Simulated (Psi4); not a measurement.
**B$_{2}$O$_{2}$: property calculation**

The run: property calculation of B$_{2}$O$_{2}$ (diboron dioxide). Method and program: MN15/DZ, RKS (Psi4 1.11).

The geometry comes from this level: GFN2-xTB.

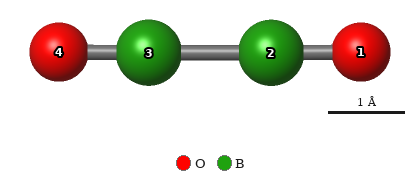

**Figure 1.** The structure (ball-and-stick view, seen on its broad side; atoms are numbered from 1 in the order of the input).

The input (calc.py):
```python
import psi4

psi4.set_memory('1600 MB')
psi4.set_num_threads(1)
psi4.set_output_file('psi4.out', False)

geom = psi4.geometry("""
0 1
O     -1.38603852     0.85379716     3.40551324
B     -0.56801388     0.35715824     1.37468127
B      0.55758259    -0.34576319    -1.38193782
O      1.39645091    -0.86519221    -3.39825670
units bohr
""")

psi4.set_options({
    'basis': 'DZ',
    'scf_type': 'direct',
    'diis_max_vecs': 8,
    'dft_nuclear_scheme': 'sbecke',
})

e, wfn = psi4.energy('mn15', return_wfn=True)
psi4.oeprop(wfn, 'NO_OCCUPATIONS', 'LOWDIN_CHARGES', 'MBIS_CHARGES', title='MN15')
print(f'mn15 energy: {e:.10f} Eh')
```

Run on 1 thread of Intel Xeon @ 2.90GHz (Ice Lake), 64 GiB of memory available, shared host.

Launched with:
```bash
python calc.py
```

Output:
```
Psi4 1.11 release

   => Loading Basis Set <=

    Name: DZ
    Role: ORBITAL
    Keyword: BASIS

         ---------------------------------------------------------
                                   SCF
                              RKS Reference
                        1 Threads,   1525 MiB Core
         ---------------------------------------------------------

  ==> Geometry <==

    Molecular point group: c1
    Full point group: C1

    Geometry (in Bohr), charge = 0, multiplicity = 1:

       Center              X                  Y                   Z               Mass
    ------------   -----------------  -----------------  -----------------  -----------------
         O           -1.386995852450     0.854849056090     3.404843378716    15.994914619570
         B           -0.568971212450     0.358210136090     1.374011408716    11.009305360000
         B            0.556625257550    -0.344711293910    -1.382607681284    11.009305360000
         O            1.395493577550    -0.864140313910    -3.398926561284    15.994914619570

  Running in c1 symmetry.

  Rotational constants: A =  14995.13956  B =      0.11867  C =      0.11867 [cm^-1]
  Rotational constants: A = 449542974.78678  B =   3557.63815  C =   3557.61230 [MHz]
  Nuclear repulsion =   67.367912126486274

  Charge       = 0
  Multiplicity = 1
  Electrons    = 26
  Nalpha       = 13
  Nbeta        = 13

  ==> Algorithm <==

  SCF Algorithm Type is DIRECT.
  DIIS enabled.
  MOM disabled.
  Fractional occupation disabled.
  Guess Type is SAD.
  Energy threshold   = 1.00e-06
  Density threshold  = 1.00e-06
  Integral threshold = 1.00e-12

  ==> Primary Basis <==

  Basis Set: DZ
    Blend: DZ
    Number of shells: 24
    Number of basis functions: 40
    Number of Cartesian functions: 40
    Spherical Harmonics?: false
    Max angular momentum: 1

  ==> DFT Potential <==

   => LibXC <=

    Version 7.1.2

   => Composite Functional: MN15 <=

   MN15 Hybrid Meta-GGA Exchange-Correlation Functional

    Deriv               =              1
    GGA                 =           TRUE
    Meta                =           TRUE

    Exchange Hybrid     =           TRUE
    MP2 Hybrid          =          FALSE

   => Exchange Functionals <=

    1.0000   XC_HYB_MGGA_X_MN15

   => Exact (HF) Exchange <=

    0.4400               HF

   => Correlation Functionals <=

    1.0000   XC_MGGA_C_MN15

   => LibXC Density Thresholds  <==

    XC_MGGA_C_MN15:  1.00E-15
    XC_HYB_MGGA_X_MN15:  1.00E-15

   => Molecular Quadrature <=

    Radial Scheme          =       TREUTLER
    Pruning Scheme         =           NONE
    Nuclear Scheme         =         SBECKE

    Blocking Scheme        =         OCTREE
    BS radius alpha        =              1
    Pruning alpha          =              1
    Radial Points          =             75
    Spherical Points       =            302
    Total Points           =          86855
    Total Blocks           =            726
    Max Points             =            256
    Max Functions          =             37
    Weights Tolerance      =       1.00E-15

   => Loading Basis Set <=

    Name: (DZ AUX)
    Role: JKFIT
    Keyword: DF_BASIS_SCF

  Starting with a DF guess...

  ==> Integral Setup <==

  DFHelper Memory: AOs need 0.006 GiB; user supplied 0.911 GiB.
  SCF_SUBTYPE=INCORE selected. In-core MEM_DF algorithm will be used.
  Using in-core AOs.

  ==> MemDFJK: Density-Fitted J/K Matrices <==

    J tasked:                   Yes
    K tasked:                   Yes
    wK tasked:                   No
    Memory [MiB]:               932
    Algorithm:                 Core
    Schwarz Cutoff:           1E-12
    Mask sparsity (%):       3.5000
    Fitting Condition:        1E-10

   => Auxiliary Basis Set <=

  Basis Set: (DZ AUX)
    Blend: DEF2-UNIVERSAL-JKFIT
    Number of shells: 100
    Number of basis functions: 364
    Number of Cartesian functions: 364
    Spherical Harmonics?: false
    Max angular momentum: 4

  Cached 100.0% of DFT collocation blocks in 0.207 [GiB].

  Minimum eigenvalue in the overlap matrix is 7.5947442385E-03.
  Reciprocal condition number of the overlap matrix is 1.8705386479E-03.
    Using symmetric orthogonalization.

  ==> Pre-Iterations <==

  SCF Guess: Superposition of Atomic Densities via on-the-fly atomic UHF (no occupation information).

   -------------------------
    Irrep   Nso     Nmo
   -------------------------
     A         40      40
   -------------------------
    Total      40      40
   -------------------------

  ==> Iterations <==

                           Total Energy        Delta E     RMS |[F,P]|

   @DF-RKS iter SAD:  -198.97462137753615   -1.98975e+02   0.00000e+00
   @DF-RKS iter   1:  -199.66567303137765   -6.91052e-01   2.29121e-02 DIIS/ADIIS
   @DF-RKS iter   2:  -198.20296268828119    1.46271e+00   5.21931e-02 DIIS/ADIIS
   @DF-RKS iter   3:  -199.97990141366935   -1.77694e+00   7.00197e-03 DIIS/ADIIS
   @DF-RKS iter   4:  -200.00711359574862   -2.72122e-02   3.31442e-04 DIIS/ADIIS
   @DF-RKS iter   5:  -200.00718878926082   -7.51935e-05   1.44090e-04 DIIS/ADIIS
   @DF-RKS iter   6:  -200.00720102863272   -1.22394e-05   1.76431e-05 DIIS
   @DF-RKS iter   7:  -200.00720119915044   -1.70518e-07   6.68411e-06 DIIS
   @DF-RKS iter   8:  -200.00720122883598   -2.96855e-08   2.61840e-07 DIIS

  DF guess converged.

  ==> DirectJK: Integral-Direct J/K Matrices <==

    J tasked:                  Yes
    K tasked:                  Yes
    wK tasked:                  No
    Integrals threads:           1
    Screening Type:           CSAM
    Screening Cutoff:        1E-12
    Incremental Fock:           No

   @RKS iter   9:  -200.00719716245067   -2.00007e+02   7.77984e-06 DIIS
   @RKS iter  10:  -200.00719716416478   -1.71411e-09   7.49856e-07 DIIS
  Energy and wave function converged.

  ==> Post-Iterations <==

   Electrons on quadrature grid:
      Ntotal   =   26.0000051631 ; deviation = 5.163e-06

    Orbital Energies [Eh]
    ---------------------

    Doubly Occupied:

       1A    -18.887358     2A    -18.887343     3A     -6.797793
       4A     -6.797273     5A     -1.101956     6A     -1.099933
       7A     -0.575876     8A     -0.501801     9A     -0.489606
      10A     -0.467608    11A     -0.467606    12A     -0.443471
      13A     -0.443470

    Virtual:

      14A     -0.058822    15A     -0.058819    16A      0.071968
      17A      0.150098    18A      0.150176    19A      0.158252
      20A      0.200202    21A      0.200208    22A      0.212796
      23A      0.256522    24A      0.256548    25A      0.263558
      26A      0.569382    27A      0.725312    28A      0.747905
      29A      0.747969    30A      0.797583    31A      0.805474
      32A      0.882430    33A      0.882447    34A      1.060441
      35A      1.527809    36A      1.547586    37A     14.446404
      38A     14.578264    39A     40.255900    40A     40.270688

    Final Occupation by Irrep:
              A
    DOCC [    13 ]
    NA   [    13 ]
    NB   [    13 ]

  @RKS Final Energy:  -200.00719716416478

   => Energetics <=

    Nuclear Repulsion Energy =             67.3679121264862744
    One-Electron Energy =                -405.7452522735839011
    Two-Electron Energy =                 152.7915892879531157
    DFT Exchange-Correlation Energy =     -14.4214463050202610
    Empirical Dispersion Energy =           0.0000000000000000
    VV10 Nonlocal Energy =                  0.0000000000000000
    Total Energy =                       -200.0071971641647792

Computation Completed

Properties will be evaluated at   0.000000,   0.000000,   0.000000 [a0]

Properties computed using the SCF density matrix

 Multipole Moments:

 ------------------------------------------------------------------------------------
     Multipole            Electronic (a.u.)      Nuclear  (a.u.)        Total (a.u.)
 ------------------------------------------------------------------------------------

 L = 1.  Multiply by 2.5417464519 to convert [e a0] to [Debye]
 Dipole X            :         -0.0148230            0.0062520           -0.0085710
 Dipole Y            :          0.0162233           -0.0068359            0.0093875
 Dipole Z            :         -0.0104277            0.0043532           -0.0060746
 Magnitude           :                                                    0.0140886

 ------------------------------------------------------------------------------------

	total time  =          3 seconds =       0.05 minutes

Properties will be evaluated at   0.000000,   0.000000,   0.000000 [a0]

Properties computed using the MN15 density matrix

  Lowdin Charges: (a.u.)
   Center  Symbol    Alpha    Beta     Spin     Total
       1     O     4.09050  4.09050  0.00000 -0.18100
       2     B     2.40950  2.40950  0.00000  0.18100
       3     B     2.40953  2.40953  0.00000  0.18094
       4     O     4.09047  4.09047  0.00000 -0.18094

  Total alpha = 13.00000, Total beta = 13.00000, Total charge =  0.00000
  ==> Computing MBIS Charges <==

  Electron Count from Grid (Expected Number): 26.00001 (26.00000)
  Difference:  0.00001

  MBIS Charges: (a.u.)
   Center  Symbol  Z      Pop.       Charge
      1       O    8    8.445724   -0.445724
      2       B    5    4.554291    0.445709
      3       B    5    4.554296    0.445704
      4       O    8    8.445694   -0.445694

  MBIS Dipoles: [e a0]
   Center  Symbol  Z        X           Y           Z
      1       O    8   -0.005579    0.003114    0.014340
      2       B    5   -0.075040    0.047442    0.184387
      3       B    5    0.075204   -0.047622   -0.184271
      4       O    8    0.006095   -0.003680   -0.013966

  MBIS Quadrupoles: [e a0^2]
   Center  Symbol  Z      XX        XY        XZ        YY        YZ        ZZ
      1       O    8   -4.0813    0.0101    0.0405   -4.0711   -0.0249   -4.1651
      2       B    5   -3.3931    0.0449    0.1794   -3.3483   -0.1109   -3.7639
      3       B    5   -3.3952    0.0468    0.1814   -3.3496   -0.1134   -3.7601
      4       O    8   -4.0817    0.0106    0.0410   -4.0713   -0.0256   -4.1641

  MBIS Octupoles: [e a0^3]
   Center  Symbol  Z      XXX       XXY       XXZ       XYY       XYZ       XZZ       YYY       YYZ       YZZ       ZZZ
      1       O    8   -0.0487    0.0104    0.0461   -0.0165   -0.0044   -0.0318    0.0265    0.0421    0.0192    0.1582
      2       B    5   -0.1048    0.0260    0.0986   -0.0351   -0.0116   -0.0807    0.0656    0.0862    0.0503    0.3581
      3       B    5    0.1046   -0.0262   -0.1001    0.0353    0.0126    0.0810   -0.0648   -0.0873   -0.0511   -0.3556
      4       O    8    0.0528   -0.0118   -0.0450    0.0178    0.0042    0.0331   -0.0310   -0.0410   -0.0205   -0.1557

  MBIS Radial Moments:
   Center  Symbol  Z      [a0^2]      [a0^3]      [a0^4]
      1       O    8   12.317582   23.289581   52.943893
      2       B    5   10.505238   26.919909   82.242958
      3       B    5   10.504842   26.918289   82.236276
      4       O    8   12.317122   23.288280   52.940027

  MBIS Valence Widths: [a0]
   Center  Symbol  Z     Width
      1       O    8    0.389966
      2       B    5    0.556661
      3       B    5    0.556649
      4       O    8    0.389960

  MBIS Valence Charges: (a.u.)
   Center  Symbol  Z     Charge
      1       O    8   -6.839668
      2       B    5   -2.886311
      3       B    5   -2.886331
      4       O    8   -6.839654
  Natural Orbital Occupations:

  Total Occupations:
  HONO-2 :   11  A    2.000
  HONO-1 :   12  A    2.000
  HONO-0 :   13  A    2.000
  LUNO+0 :   14  A    0.000
  LUNO+1 :   15  A    0.000
  LUNO+2 :   16  A    0.000
  LUNO+3 :   17  A    0.000
```

Standard output:
```
mn15 energy: -200.0071971642 Eh
```

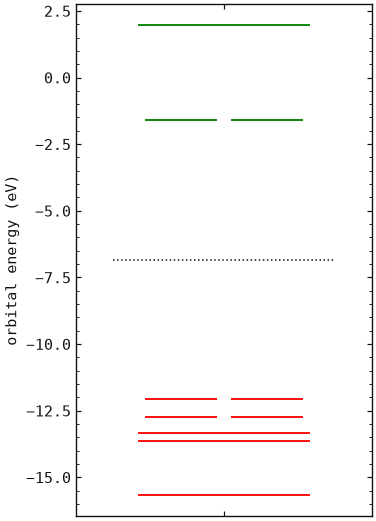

**Figure 2.** Orbital energies near the frontier; the dotted line parts filled from empty levels, and levels within 0.02 eV of each other stand side by side. Highest filled −12.07 eV, lowest empty −1.60 eV, 10.47 eV apart.

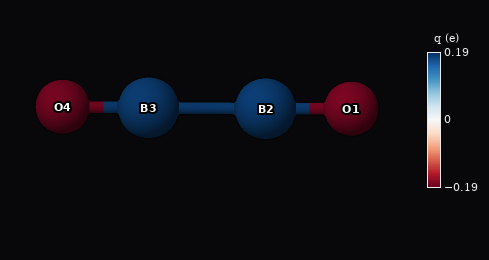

**Figure 3.** Löwdin charges, as the colour of each atom (ball-and-stick view, seen on its broad side; atoms are numbered from 1 in the order of the input). By element: O −0.18 and B +0.18 e.

Key numbers:

- outcome: converged
- total energy: −200.007197 hartree
- basis functions: 40
- HOMO: −12.07 eV
- LUMO: −1.60 eV
- dipole moment: 0.04 D
- wall time: 6.3 s
- peak memory: 0.41 GiB

Notes:

Settings noted for this run: diis_max_vecs set to 8; dft_nuclear_scheme set to sbecke.
